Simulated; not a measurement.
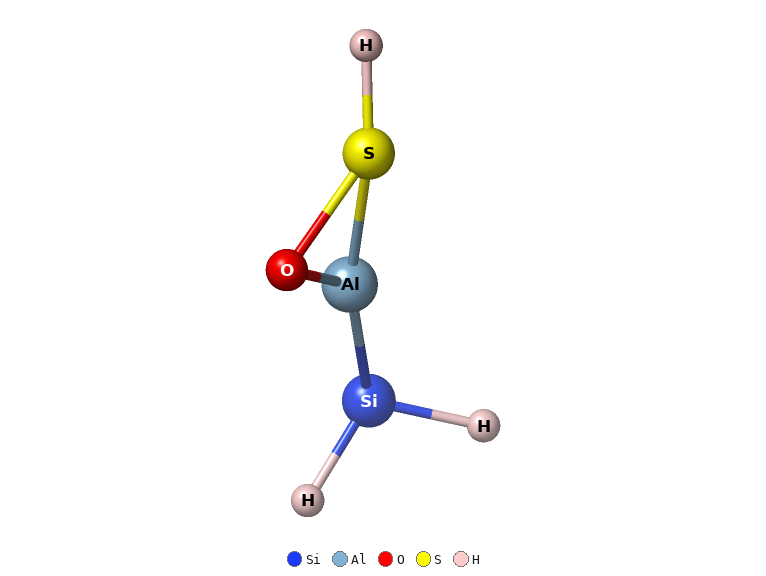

The structure as it stands in the input.

Input file:

```yaml
crystal:
  periodic: [false, false, false]
  atoms:
    - {symbol: Si, position_ang: [-0.670761, 1.001957, -0.530156]}
    - {symbol: Al, position_ang: [0.617439, -0.793989, 0.479904]}
    - {symbol: O, position_ang: [0.739155, -2.500548, 0.632332]}
    - {symbol: S, position_ang: [2.089085, -1.806944, 1.602157]}
    - {symbol: H, position_ang: [-1.722171, 0.432291, -1.410387]}
    - {symbol: H, position_ang: [2.705138, -1.923537, 2.809006]}
    - {symbol: H, position_ang: [0.244041, 1.861167, -1.324366]}
basis:
  gaussian: {orbitals: def2-SVP}
hamiltonian: {xc: pbe, dispersion: d4}
relax: {f_tol: 0.03, max_steps: 250}
```

Command:

```sh
dft run in.yaml --threads 2 --pin off --events-out ev --progress --plain --max-ram 4352MiB
```

Output (its end):

```
911 factors; their error is unknown
mean field -27380.57517895 eV, -1006.2175786061 hartree, gradient 1.3e-5 eV, S^2 0.000000; 1 other end points of the search recorded, 0 dependent functions left out
the calculation of the forces begins
reference -27380.57521612 eV, -1006.2175799718 hartree; 27, 27 occupied and 56, 56 virtual orbitals, 911 factors
Total energy: -27380.74863872 eV, -1006.2239531349 hartree
Atom 0 at    -0.832910     1.395152    -0.414234 Å, force     0.012107    -0.008342     0.008839 eV/Å
Atom 1 at     0.159199    -0.482998     0.493894 Å, force    -0.014646     0.005833    -0.012053 eV/Å
Atom 2 at     0.835874    -2.133394     0.505662 Å, force     0.010467     0.011812     0.006390 eV/Å
Atom 3 at     2.338503    -1.607016     1.157893 Å, force    -0.003706    -0.009993    -0.000429 eV/Å
Atom 4 at    -1.233786    -0.008282    -1.062720 Å, force    -0.000810    -0.001768    -0.002511 eV/Å
Atom 5 at     2.104010    -1.832730     2.495524 Å, force     0.001502     0.001437    -0.000093 eV/Å
Atom 6 at     0.631037     0.939663    -0.917529 Å, force    -0.004913     0.001022    -0.000144 eV/Å
Dipole moment:     0.307304    -0.185527     0.412688 e Å
```

Time and hardware: the calculation behind this (7 atoms in its input) needed 14 s of wall time on 2 threads of Intel Xeon 6975P-C. The host was shared, and the program was a development build.
